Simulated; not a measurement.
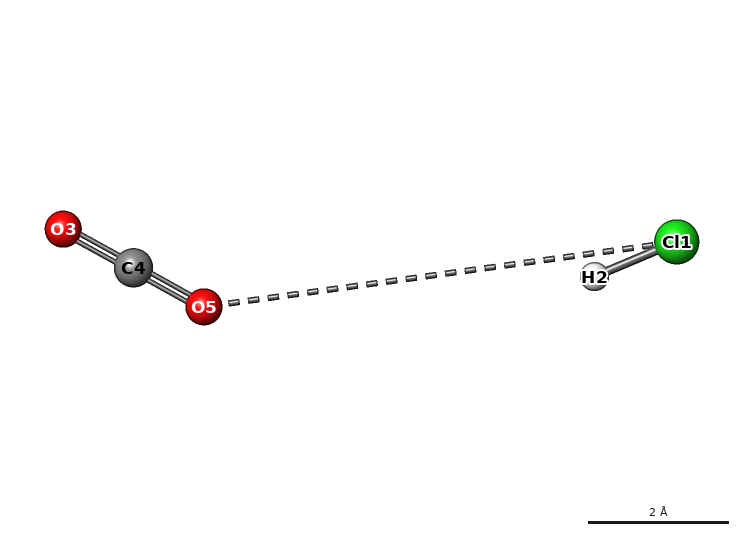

Two molecules or ions; the broken line marks their closest contact (measured against van der Waals radii). Geometry: a pair of rigid molecules at a changed separation. Program: an electronic-structure code.

Which two species are they?

Answer. HCl and CO2 (`Cl.O=C=O`).

How long is the contact?

Answer. Cl1···O5 is 6.86 Å.

Give the counterpoise-corrected interaction energy (kJ/mol, monomers kept as in the pair) with RHF-CCSD(T) (frozen core)/def2-TZVPPD; r2SCAN-D4/def2-TZVPPD; B3LYP-D4/def2-TZVPPD; PBE-D4/def2-TZVPPD; ωB97M-V/def2-TZVPPD; PBE0-D4/def2-TZVPPD.

```tsv
level	interaction energy (kJ/mol)
RHF-CCSD(T) (frozen core)/def2-TZVPPD	−0.4
r2SCAN-D4/def2-TZVPPD	−0.4
B3LYP-D4/def2-TZVPPD	−0.5
PBE-D4/def2-TZVPPD	−0.5
ωB97M-V/def2-TZVPPD	−0.4
PBE0-D4/def2-TZVPPD	−0.5
```

Cost: 18 timed runs behind this (inputs of 2 to 5 atoms) needed 0.9 to 45 s of wall time each (median 2 s), on 2 threads of Arm Neoverse V1. The hosts were shared with other jobs. The program was a development build.
